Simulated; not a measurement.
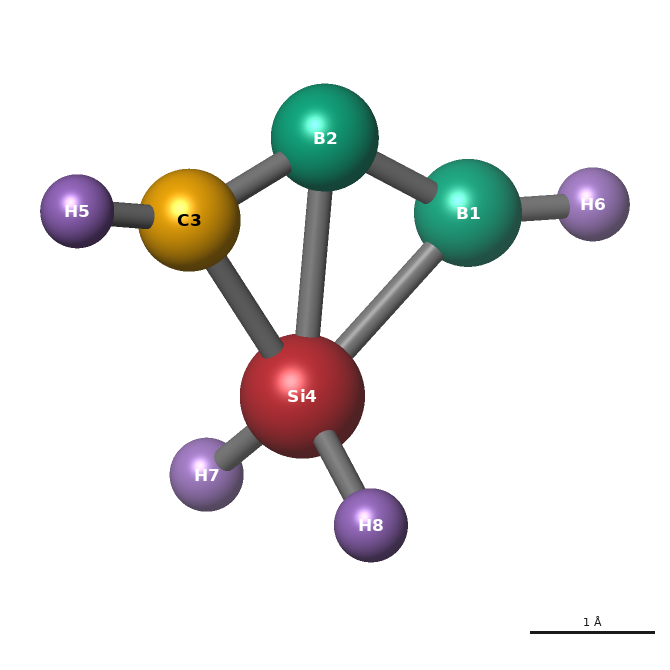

Atoms carry their numbers in the input. The computed structure is the end point of a PBE-D4/def2-SVP optimisation. No frequency run is at hand to confirm it as a minimum.

Give these bond angles: B1–B2–C3, B1–B2–Si4, B1–Si4–B2, B1–Si4–C3, B1–Si4–H7, B2–B1–Si4, B2–B1–H6, B2–C3–Si4, B2–Si4–C3, B2–Si4–H7, Si4–C3–H5, H7–Si4–H8.

```json
{"angle": "B1–B2–C3", "degrees": "128.2"}
{"angle": "B1–B2–Si4", "degrees": "66.6"}
{"angle": "B1–Si4–B2", "degrees": "44.2"}
{"angle": "B1–Si4–C3", "degrees": "84.7"}
{"angle": "B1–Si4–H7", "degrees": "115.3"}
{"angle": "B2–B1–Si4", "degrees": "69.3"}
{"angle": "B2–B1–H6", "degrees": "153.6"}
{"angle": "B2–C3–Si4", "degrees": "77.8"}
{"angle": "B2–Si4–C3", "degrees": "40.5"}
{"angle": "B2–Si4–H7", "degrees": "124.7"}
{"angle": "Si4–C3–H5", "degrees": "134.7"}
{"angle": "H7–Si4–H8", "degrees": "110.6"}
```

Cost: the calculation behind this (8 atoms in its input) took 38 s (wall time) on 2 threads of Arm Neoverse V2. The host was shared with other jobs. The program was a development build.
